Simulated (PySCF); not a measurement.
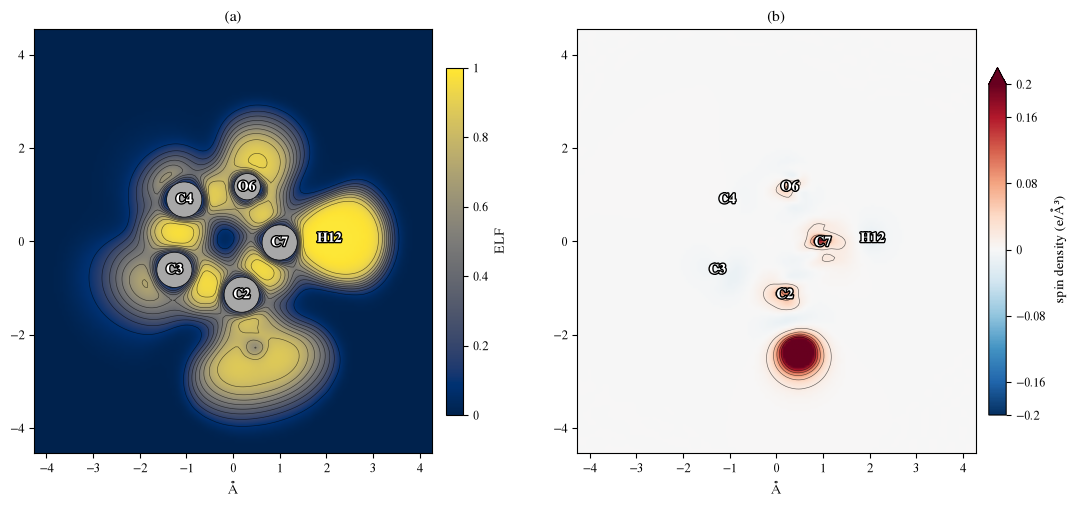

*C4H4F2O2 (charge −1, doublet). (a) ELF; (b) spin density (α minus β) on the plane of atoms C3, C4 and O6. Grey discs cover the atomic cores in the ELF map.*

Geometry: GFN2-xTB; at this geometry the atoms fall into two loosely joined parts.

Method: PySCF 2.14.0, density-fitted response routines, UKS B3LYP, pcH-1 on C F H O, non-relativistic, mean-field spin-orbit, GIAO.

```yaml
atoms:
  - { symbol: O, position_ang: [-1.0942, 0.9798, 1.9331] }
  - { symbol: C, position_ang: [-0.6446, 0.4587, 0.8992] }
  - { symbol: C, position_ang: [0.8437, 0.1131, 0.6716] }
  - { symbol: C, position_ang: [0.7888, -0.7339, -0.5904] }
  - { symbol: F, position_ang: [1.1378, -2.0626, -0.2918] }
  - { symbol: O, position_ang: [-0.4972, -0.7391, -1.0837] }
  - { symbol: C, position_ang: [-1.2826, 0.0704, -0.2819] }
  - { symbol: F, position_ang: [-1.1013, 1.7566, -1.4514] }
  - { symbol: H, position_ang: [1.2641, -0.4461, 1.5075] }
  - { symbol: H, position_ang: [1.4184, 1.0258, 0.5192] }
  - { symbol: H, position_ang: [1.5030, -0.4443, -1.3755] }
  - { symbol: H, position_ang: [-2.3347, 0.0208, -0.4821] }
```

**What does the map show?**

Atoms in the plane: C, O and H. C–C (1.40 Å): the ELF peaks at about 0.95 between the atoms: a covalent bond. C–H (1.07 Å): the ELF climbs to about 1 towards the hydrogen, as it does in any bond to H: an ordinary covalent bond to hydrogen. C–O (1.38 Å): the ELF peaks at about 0.90 between the atoms; a shared but strongly polarised pair. C–C (1.52 Å): the ELF peaks at about 0.95 between the atoms; localised, covalent bonding. The ELF also peaks beside O1 and O6, away from the bonds: non-bonding electrons, paired or unpaired. The unpaired spin (1 electron) lies mostly on C7 (about 0.3), O1 (about 0.2), F8 (about 0.2) and C2 (about 0.2), in electrons by Hirshfeld's partition.

The PySCF run behind this (12 atoms in its input) took 53 s (wall time) on one thread of Arm Neoverse V1, with a peak memory of 0.98 GiB. The host was shared, so the time is rough.
